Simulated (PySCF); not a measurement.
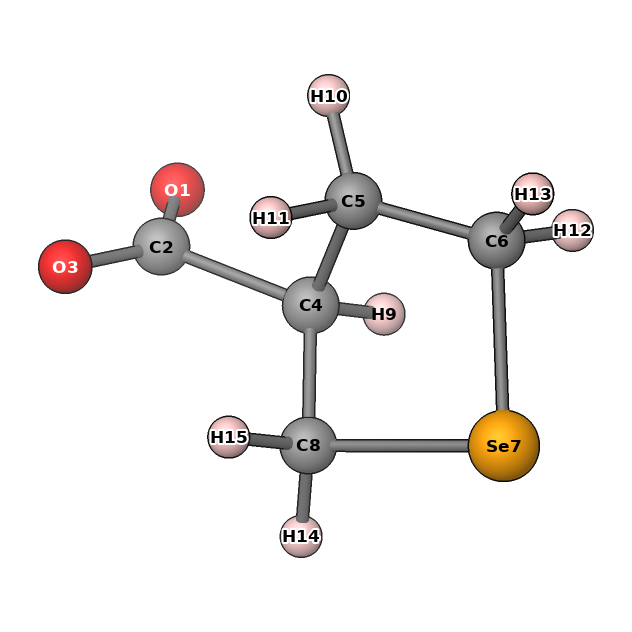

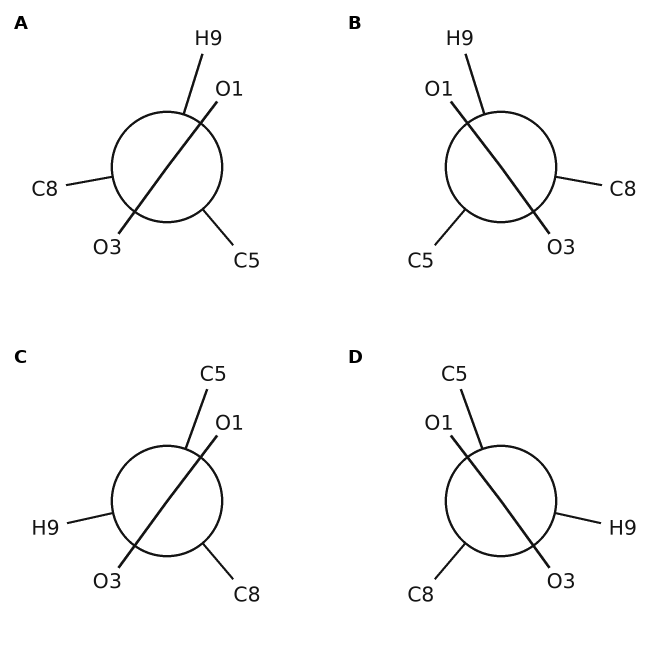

Atoms fade into the background with distance from the viewer. Bonds that would overlap in a projection are set slightly apart. State: charge −1, singlet. Geometry: a frame of a GFN2-xTB molecular-dynamics simulation, not a minimum.

> Which Newman projection shows the view along C2–C4, with C2 in front?

A. The torsion angle O1–C2–C4–C5 is 102°, anticlinal.

The PBE0/pcSseg-1 NMR shielding run behind this (15 atoms in its input) took 1.9 min on one thread (processor not recorded).
